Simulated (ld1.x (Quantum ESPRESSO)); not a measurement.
**Run report: Pt, pseudopotential generation**

System: platinum (Pt, Z = 78), core [Xe], reference valence 4f14 5d9 6s1 6p0, valence charge 24.
Method: PAW potential, PBE, scalar-relativistic, made with ld1.x (Quantum ESPRESSO) 7.5.

**The input**
```
 &input
   title='Pt', zed=78., rel=1, dft='PBE', iswitch=3,
   config='[Xe] 4f14 5d9 6s1 6p0',
   nld=4, rlderiv=3.90, eminld=-7.0, emaxld=5.0, deld=0.02
 /
 &inputp
   pseudotype=3, lpaw=.true., tm=.true., lloc=-1, rcloc=1.20,
   nlcc=.true., new_core_ps=.true.,
   which_augfun='PSQ', rmatch_augfun_nc=.true.,
   file_pseudopw='Pt.UPF', file_wfcaegen='ae.wfc', file_wfcncgen='nc.wfc', file_beta='beta', file_chi='chi', file_wfcusgen='us.wfc'
 /
8
6S  1  0   1.00   0.00  2.20  3.00  0.0
6S  1  0   0.00   3.10  2.20  3.00  0.0
6P  2  1   0.00   0.00  2.80  3.60  0.0
6P  2  1   0.00   3.55  2.80  3.60  0.0
5D  3  2   9.00   0.00  1.10  1.64  0.0
5D  3  2   0.00   3.55  1.10  1.64  0.0
4F  4  3  14.00   0.00  0.85  1.10  0.0
4F  4  3   0.00  -2.25  0.85  1.10  0.0
 &test
   configts(1)='4f14 5d9 6s1 6p0'
 /
```

**Input of the test run**
```
 &input
   title='Pt', zed=78., rel=1, dft='PBE', iswitch=2,
   config='[Xe] 4f14 5d9 6s1 6p0'
 /
 &test
   file_pseudo='Pt.UPF', nconf=8,
   configts(1)='4f14 5d9 6s1 6p0',
   configts(2)='4f14 5d9 6s0 6p0',
   configts(3)='4f14 5d8 6s0 6p0',
   configts(4)='4f14 5d7 6s0 6p0',
   configts(5)='4f14 5d10 6s0 6p0',
   configts(6)='4f14 5d8 6s2 6p0',
   configts(7)='4f14 5d9 6s0 6p1',
   configts(8)='4f14 5d6 6s0 6p0'
 /
```

Run as:
```bash
ld1.x < Pt.in > Pt.out
```

**The program's output**
```
     Program LD1 v.7.5
     --------------------------- All-electron run ----------------------------

     Pt
     scalar relativistic calculation

     atomic number is 78.00
     dft =PBE   lsd =0 sic =0 latt =0  beta=0.20 tr2=1.0E-14
     Exchange-correlation= PBE
                           (   1   4   3   4   0   0   0)
     mesh =1277 r(mesh) =  98.81913 a.u. xmin = -7.00 dx = 0.01250
     1 Ry =  13.60569312 eV, c = 137.03599908

     n l     nl                  e(Ry)          e(Ha)          e(eV)
     1 0     1S 1( 2.00)     -5765.1789     -2882.5894    -78439.2542
     2 0     2S 1( 2.00)     -1012.7710      -506.3855    -13779.4512
     2 1     2P 1( 6.00)      -877.5779      -438.7889    -11940.0552
     3 0     3S 1( 2.00)      -237.8928      -118.9464     -3236.6959
     3 1     3P 1( 6.00)      -198.5305       -99.2653     -2701.1453
     4 0     4S 1( 2.00)       -51.1201       -25.5601      -695.5248
     4 1     4P 1( 6.00)       -38.2145       -19.1072      -519.9347
     3 2     3D 1(10.00)      -155.8883       -77.9441     -2120.9682
     5 0     5S 1( 2.00)        -7.4835        -3.7418      -101.8186
     5 1     5P 1( 6.00)        -4.1173        -2.0586       -56.0182
     4 2     4D 1(10.00)       -22.5518       -11.2759      -306.8335
     4 3     4F 1(14.00)        -5.1506        -2.5753       -70.0775
     5 2     5D 1( 9.00)        -0.4514        -0.2257        -6.1410
     6 0     6S 1( 1.00)        -0.4159        -0.2080        -5.6590
     6 1     6P 1( 0.00)        -0.0618        -0.0309        -0.8404

     final scf error:  8.4E-15 reached in  33 iterations

     Etot =  -36827.040744 Ry,  -18413.520372 Ha, -501057.414987 eV

     Ekin =   41083.472486 Ry,   20541.736243 Ha,  558969.119073 eV
     Encl =  -91527.342179 Ry,  -45763.671089 Ha,-1245292.930048 eV
     Eh   =   14325.193858 Ry,    7162.596929 Ha,  194904.191556 eV
     Exc  =    -708.364909 Ry,    -354.182454 Ha,   -9637.795568 eV

     normalization and overlap integrals

     s(1S/1S) =  1.000000  <r> =   0.0171  <r2> =    0.0004  r(max) =   0.0106
     s(2S/2S) =  1.000000  <r> =   0.0723  <r2> =    0.0062  r(max) =   0.0612
     s(2P/2P) =  1.000000  <r> =   0.0652  <r2> =    0.0052  r(max) =   0.0507
     s(3S/3S) =  1.000000  <r> =   0.1871  <r2> =    0.0400  r(max) =   0.1726
     s(3P/3P) =  1.000000  <r> =   0.1882  <r2> =    0.0411  r(max) =   0.1726
     s(4S/4S) =  1.000000  <r> =   0.4150  <r2> =    0.1944  r(max) =   0.3890
     s(4P/4P) =  1.000000  <r> =   0.4419  <r2> =    0.2219  r(max) =   0.4089
     s(3D/3D) =  1.000000  <r> =   0.1704  <r2> =    0.0340  r(max) =   0.1396
     s(5S/5S) =  1.000000  <r> =   0.9525  <r2> =    1.0184  r(max) =   0.8657
     s(5P/5P) =  1.000000  <r> =   1.1047  <r2> =    1.3824  r(max) =   0.9810
     s(4D/4D) =  1.000000  <r> =   0.4682  <r2> =    0.2534  r(max) =   0.4193
     s(4F/4F) =  1.000000  <r> =   0.5162  <r2> =    0.3247  r(max) =   0.3842
     s(5D/5D) =  1.000000  <r> =   1.6991  <r2> =    3.5189  r(max) =   1.2596
     s(6S/6S) =  1.000000  <r> =   2.9330  <r2> =    9.9362  r(max) =   2.3828
     s(6P/6P) =  1.000000  <r> =   5.0579  <r2> =   31.0052  r(max) =   3.6906

     ------------------------ End of All-electron run ------------------------

     --------------------- Generating PAW atomic setup --------------------

      Generating local potential from pseudized AE potential:
      Matching radius rcloc =   1.2000

      Local pseudo, rcloc= 1.213 Estimated cut-off energy=    17.21 Ry

      Computing core charge for nlcc:

       r > 0.29 : true rho core
      Core charge pseudized with two Bessel functions
      Integrated core pseudo-charge :  37.12
      Wfc-us  6S rcutus= 2.984  Estimated cut-off energy=     5.35 Ry
      Wfc-us  6S rcutus= 2.984  Estimated cut-off energy=    13.24 Ry
      Wfc-us  6P rcutus= 3.645  Estimated cut-off energy=     5.62 Ry
      Wfc-us  6P rcutus= 3.645  Estimated cut-off energy=     6.80 Ry
      Wfc-us  5D rcutus= 1.638  Estimated cut-off energy=    42.60 Ry
      Wfc-us  5D rcutus= 1.638  Estimated cut-off energy=    67.32 Ry
      Wfc-us  4F rcutus= 1.098  Estimated cut-off energy=   136.38 Ry
      Wfc-us  4F rcutus= 1.098  Estimated cut-off energy=   224.81 Ry

     Required augmentation: PSQ   radius:    3.600000

     Q pseudized with Bessel functions
     Expected ecutrho=     813.0632 due to l1=  3   l2=  3

     Estimated PAW energy =-1272.513346 Ryd

     The PAW screened D coefficients
     3.42983     1.34674     0.00000     0.00000     0.00000     0.00000
     0.00000     0.00000
     1.34674     0.91411     0.00000     0.00000     0.00000     0.00000
     0.00000     0.00000
     0.00000     0.00000     0.25326     0.61953     0.00000     0.00000
     0.00000     0.00000
     0.00000     0.00000     0.61953     1.66796     0.00000     0.00000
     0.00000     0.00000
     0.00000     0.00000     0.00000     0.00000     0.87344     1.05292
     0.00000     0.00000
     0.00000     0.00000     0.00000     0.00000     1.05292     1.09295
     0.00000     0.00000
     0.00000     0.00000     0.00000     0.00000     0.00000     0.00000
    -7.27405    -6.15593
     0.00000     0.00000     0.00000     0.00000     0.00000     0.00000
    -6.15593   -20.05548

     The PAW descreened D coefficients (US)
     0.30625    -1.48216     0.00000     0.00000     0.00000     0.00000
     0.00000     0.00000
    -1.48216    -4.80613     0.00000     0.00000     0.00000     0.00000
     0.00000     0.00000
     0.00000     0.00000    -0.04619    -3.06116     0.00000     0.00000
     0.00000     0.00000
     0.00000     0.00000    -3.06116    -4.57595     0.00000     0.00000
     0.00000     0.00000
     0.00000     0.00000     0.00000     0.00000    -0.77606     0.19002
     0.00000     0.00000
     0.00000     0.00000     0.00000     0.00000     0.19002    -0.16797
     0.00000     0.00000
     0.00000     0.00000     0.00000     0.00000     0.00000     0.00000
    18.27143     4.95268
     0.00000     0.00000     0.00000     0.00000     0.00000     0.00000
     4.95268   -18.50562

     ------------------- End of pseudopotential generation -------------------

     --------------------------- All-electron run ----------------------------

     Pt
     scalar relativistic calculation

     atomic number is 78.00
     dft = SLA  PW   PBX  PBC   lsd =0 sic =0 latt =0  beta=0.20 tr2=1.0E-14
     Exchange-correlation=  SLA  PW   PBX  PBC
                           (   1   4   3   4   0   0   0)
     mesh =1277 r(mesh) =  98.81913 a.u. xmin = -7.00 dx = 0.01250
     1 Ry =  13.60569312 eV, c = 137.03599908

     n l     nl                  e(Ry)          e(Ha)          e(eV)
     1 0     1S 1( 2.00)     -5765.1789     -2882.5894    -78439.2542
     2 0     2S 1( 2.00)     -1012.7710      -506.3855    -13779.4512
     2 1     2P 1( 6.00)      -877.5779      -438.7889    -11940.0552
     3 0     3S 1( 2.00)      -237.8928      -118.9464     -3236.6959
     3 1     3P 1( 6.00)      -198.5305       -99.2653     -2701.1453
     4 0     4S 1( 2.00)       -51.1201       -25.5601      -695.5248
     4 1     4P 1( 6.00)       -38.2145       -19.1072      -519.9347
     3 2     3D 1(10.00)      -155.8883       -77.9441     -2120.9682
     5 0     5S 1( 2.00)        -7.4835        -3.7418      -101.8186
     5 1     5P 1( 6.00)        -4.1173        -2.0586       -56.0182
     4 2     4D 1(10.00)       -22.5518       -11.2759      -306.8335
     4 3     4F 1(14.00)        -5.1506        -2.5753       -70.0775
     5 2     5D 1( 9.00)        -0.4514        -0.2257        -6.1410
     6 0     6S 1( 1.00)        -0.4159        -0.2080        -5.6590
     6 1     6P 1( 0.00)        -0.0618        -0.0309        -0.8404

     final scf error:  8.4E-15 reached in  33 iterations

     Etot =  -36827.040744 Ry,  -18413.520372 Ha, -501057.414987 eV

     Ekin =   41083.472486 Ry,   20541.736243 Ha,  558969.119073 eV
     Encl =  -91527.342179 Ry,  -45763.671089 Ha,-1245292.930048 eV
     Eh   =   14325.193858 Ry,    7162.596929 Ha,  194904.191556 eV
     Exc  =    -708.364909 Ry,    -354.182454 Ha,   -9637.795568 eV

     normalization and overlap integrals

     s(1S/1S) =  1.000000  <r> =   0.0171  <r2> =    0.0004  r(max) =   0.0106
     s(2S/2S) =  1.000000  <r> =   0.0723  <r2> =    0.0062  r(max) =   0.0612
     s(2P/2P) =  1.000000  <r> =   0.0652  <r2> =    0.0052  r(max) =   0.0507
     s(3S/3S) =  1.000000  <r> =   0.1871  <r2> =    0.0400  r(max) =   0.1726
     s(3P/3P) =  1.000000  <r> =   0.1882  <r2> =    0.0411  r(max) =   0.1726
     s(4S/4S) =  1.000000  <r> =   0.4150  <r2> =    0.1944  r(max) =   0.3890
     s(4P/4P) =  1.000000  <r> =   0.4419  <r2> =    0.2219  r(max) =   0.4089
     s(3D/3D) =  1.000000  <r> =   0.1704  <r2> =    0.0340  r(max) =   0.1396
     s(5S/5S) =  1.000000  <r> =   0.9525  <r2> =    1.0184  r(max) =   0.8657
     s(5P/5P) =  1.000000  <r> =   1.1047  <r2> =    1.3824  r(max) =   0.9810
     s(4D/4D) =  1.000000  <r> =   0.4682  <r2> =    0.2534  r(max) =   0.4193
     s(4F/4F) =  1.000000  <r> =   0.5162  <r2> =    0.3247  r(max) =   0.3842
     s(5D/5D) =  1.000000  <r> =   1.6991  <r2> =    3.5189  r(max) =   1.2596
     s(6S/6S) =  1.000000  <r> =   2.9330  <r2> =    9.9362  r(max) =   2.3828
     s(6P/6P) =  1.000000  <r> =   5.0579  <r2> =   31.0052  r(max) =   3.6906

     ------------------------ End of All-electron run ------------------------

     Computing logarithmic derivative in   3.90423
     Computing logarithmic derivative in   3.90423
     Computing the partial wave expansion
     R is outside the sphere for l=    0 j= 0.00
     R is outside the sphere for l=    0 j= 0.00
     R is outside the sphere for l=    1 j= 0.00
     R is outside the sphere for l=    1 j= 0.00
     R is outside the sphere for l=    2 j= 0.00
     R is outside the sphere for l=    2 j= 0.00
     R is outside the sphere for l=    3 j= 0.00
     R is outside the sphere for l=    3 j= 0.00

     ---------------------- Testing the pseudopotential ----------------------

     Pt
     scalar relativistic calculation

     atomic number is 78.00   valence charge is 24.00
     dft = SLA  PW   PBX  PBC   lsd =0 sic =0 latt =0  beta=0.20 tr2=1.0E-14
     mesh =1277 r(mesh) =  98.81913 xmin = -7.00 dx = 0.01250

     n l     nl             e AE (Ry)        e PS (Ry)    De AE-PS (Ry)
     4 3     4F   1(14.00)       -5.15060       -5.15062        0.00002
     3 2     5D   1( 9.00)       -0.45135       -0.45136        0.00001
     1 0     6S   1( 1.00)       -0.41593       -0.41593        0.00000
     2 1     6P   1( 0.00)       -0.06177       -0.06177       -0.00000

     eps = 1.2E-16  iter =  6

     Etot =  -36827.040744 Ry,  -18413.520372 Ha, -501057.414987 eV
     Etotps = -1272.513420 Ry,    -636.256710 Ha,  -17313.427086 eV

     Ekin =    1458.015532 Ry,     729.007766 Ha,   19837.311894 eV
     Encl =   -2612.484554 Ry,   -1306.242277 Ha,  -35544.663129 eV
     Ehrt =     590.320471 Ry,     295.160236 Ha,    8031.719177 eV
     Ecxc =    -708.364869 Ry,    -354.182435 Ha,   -9637.795029 eV
     (Ecc =    -183.926495 Ry,     -91.963248 Ha,   -2502.447451 eV)

     ---------------------- End of pseudopotential test ----------------------
```

**Output of the test run (extracts)**
```
     ---------------------- Testing the pseudopotential ----------------------

     Pt
     scalar relativistic calculation

     atomic number is 78.00   valence charge is 24.00
     dft =SLA  PW   PBX  PBC   lsd =0 sic =0 latt =0  beta=0.20 tr2=1.0E-14
     mesh =1277 r(mesh) =  98.81913 xmin = -7.00 dx = 0.01250

     n l     nl             e AE (Ry)        e PS (Ry)    De AE-PS (Ry)
     4 3     4F   1(14.00)       -5.15060       -5.15062        0.00002
     3 2     5D   1( 9.00)       -0.45135       -0.45136        0.00001
     1 0     6S   1( 1.00)       -0.41593       -0.41593        0.00000
     2 1     6P   1( 0.00)       -0.06177       -0.06177       -0.00000

     eps = 1.1E-16  iter =  6

     Etot =  -36827.040744 Ry,  -18413.520372 Ha, -501057.414987 eV
     Etotps = -1272.513420 Ry,    -636.256710 Ha,  -17313.427086 eV

     Ekin =    1458.015532 Ry,     729.007766 Ha,   19837.311894 eV
     Encl =   -2612.484554 Ry,   -1306.242277 Ha,  -35544.663129 eV
     Ehrt =     590.320471 Ry,     295.160236 Ha,    8031.719177 eV
     Ecxc =    -708.364869 Ry,    -354.182435 Ha,   -9637.795029 eV
     (Ecc =    -183.926495 Ry,     -91.963248 Ha,   -2502.447451 eV)

     ---------------------- End of pseudopotential test ----------------------

     ---------------------- Testing the pseudopotential ----------------------

     Pt
     scalar relativistic calculation

     atomic number is 78.00   valence charge is 24.00
     dft =SLA  PW   PBX  PBC   lsd =0 sic =0 latt =0  beta=0.20 tr2=1.0E-14
     mesh =1277 r(mesh) =  98.81913 xmin = -7.00 dx = 0.01250

     n l     nl             e AE (Ry)        e PS (Ry)    De AE-PS (Ry)
     4 3     4F   1(14.00)       -5.75245       -5.74922       -0.00323
     3 2     5D   1( 9.00)       -1.05131       -1.05110       -0.00022
     1 0     6S   1( 0.00)       -0.94666       -0.94694        0.00028
     2 1     6P   1( 0.00)       -0.48931       -0.48948        0.00017

     eps = 2.7E-15  iter =  9

     Etot =  -36826.365005 Ry,  -18413.182502 Ha, -501048.221089 eV
     Etotps = -1271.837304 Ry,    -635.918652 Ha,  -17304.228056 eV
     dEtot_ae =       0.675739 Ry
     dEtot_ps =       0.676116 Ry,   Delta E=      -0.000377 Ry

     Ekin =    1457.452374 Ry,     728.726187 Ha,   19829.649742 eV
     Encl =   -2597.444645 Ry,   -1298.722323 Ha,  -35340.034745 eV
     Ehrt =     576.143794 Ry,     288.071897 Ha,    7838.835654 eV
     Ecxc =    -707.988826 Ry,    -353.994413 Ha,   -9632.678708 eV
     (Ecc =    -183.926495 Ry,     -91.963248 Ha,   -2502.447451 eV)

     ---------------------- End of pseudopotential test ----------------------
```

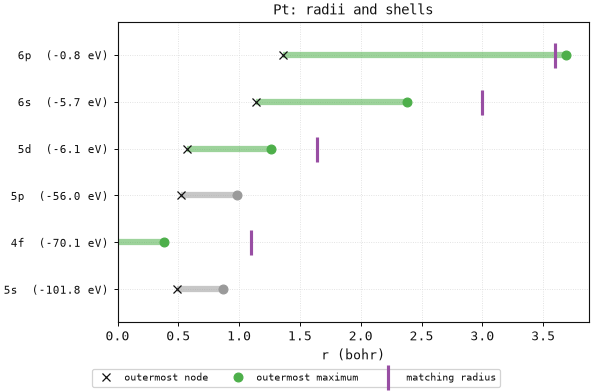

Fig. 1: Outer shells of the all-electron reference atom: each bar runs from the outermost node (or the nucleus) to the outermost maximum of u(r); the tick is the radius chosen for the pseudo-wave. Shells without a tick have no pseudo-wave of their own. Levels, nodes and maxima are from ld1.x, scalar-relativistic.

- Radii against the shells: 4f: 1.10 bohr, outside the maximum; 5d: 1.64 bohr, outside the maximum; 6s: 3.00 bohr, outside the maximum; 6p: 3.60 bohr, between node and maximum. The s and p channels couldn't be tested for ghost states or cutoffs, since the overlap operator isn't positive definite there.

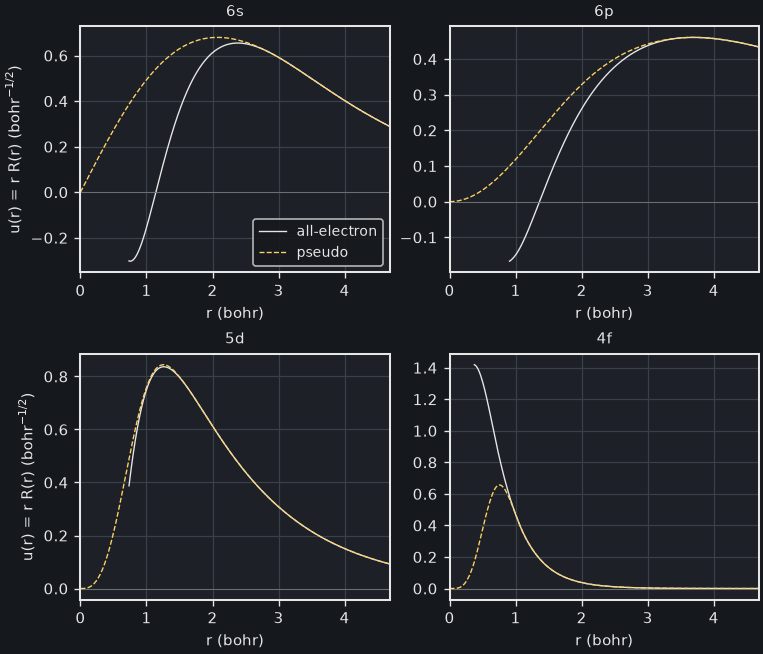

Fig. 2: Partial waves u(r) = r R(r), all-electron (solid) and pseudo (dashed). The innermost oscillations of some all-electron curves aren't drawn. Reference configuration 4f14 5d9 6s1 6p0.

- Matching radii: 6s at 3.00 bohr; 6p at 3.60 bohr; 5d at 1.64 bohr; 4f at 1.10 bohr. The curves merge smoothly, so the plot gives these only roughly.
- Nodes of the pseudo-waves: 6s has no node; 6p has no node; 5d has no node; 4f has no node. The potential isn't sound: its overlap operator has a negative eigenvalue, -0.68.

**Key numbers**

- outcome: generated, but the overlap operator is not positive, so unusable
- configuration tests: test run stopped at test 2 of 7 (negative rho)
- lowest eigenvalue of the overlap operator S in a Bessel basis (separate test): -0.68 (s channel); it is negative, so in a basis up to 400 Ry S is not positive definite
- density cutoff estimated by the generator: 813 Ry
- largest excitation error among the tests solved: -5.1 meV (all-electron minus pseudo) for 4f14 5d9 6s0 6p0
- clearest signs, in the scattering phases, of states that the all-electron atom lacks: s near 4.2 Ry
- range over which the phases arctan(r u′/u) at the test radius agree within 0.05 rad (a looser test near the poles than one of phase shifts): s: up to about 4.0 Ry; p: up to about 2.1 Ry; d: over the whole range computed; f: over the whole range computed
- hardware: 1 CPU thread, shared host
- wall time: 1.8 s

**Notes**

The Bessel test looks below the valence levels only. The scattering phases show an s state near 4.2 Ry, 4.6 Ry above the channel's reference energy, that the all-electron atom lacks; it spoils states at that energy. The s and p channels couldn't be tested for ghost states or cutoffs, since the overlap operator isn't positive definite there.
